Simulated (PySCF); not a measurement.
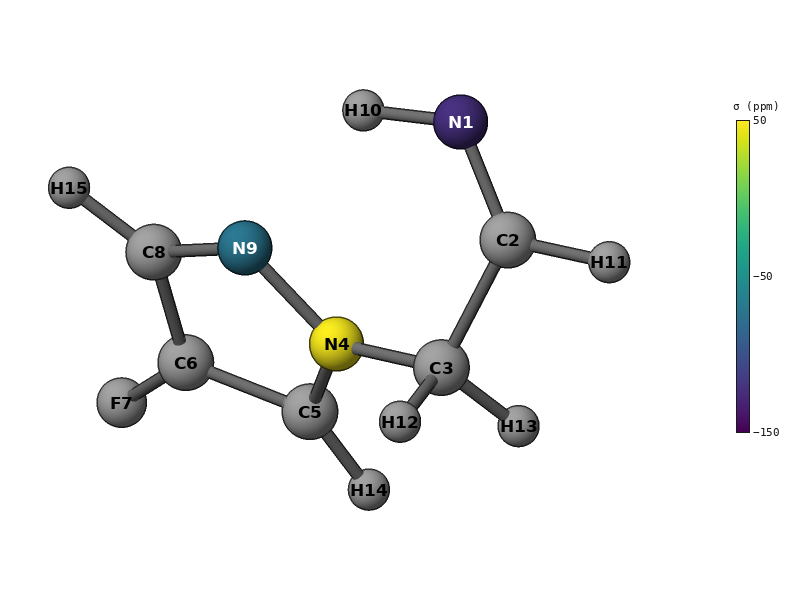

Atoms are coloured by their isotropic NMR shieldings (N only, the others grey). Geometry: a frame of a GFN2-xTB molecular-dynamics simulation, not a minimum. Properties computed with GIAO PBE0/pcSseg-1 NMR shielding, non-relativistic, gas phase (PySCF 2.14.0).

Give the isotropic NMR shieldings of the N atoms atom by atom.

```json
{"atom": "N1", "σ (ppm)": "−122.5"}
{"atom": "N4", "σ (ppm)": "46.6"}
{"atom": "N9", "σ (ppm)": "−72.2"}
```

Time and hardware: the PBE0/pcSseg-1 NMR shielding run behind this (15 atoms in its input) took 58 s (wall time) on one thread (processor not recorded).
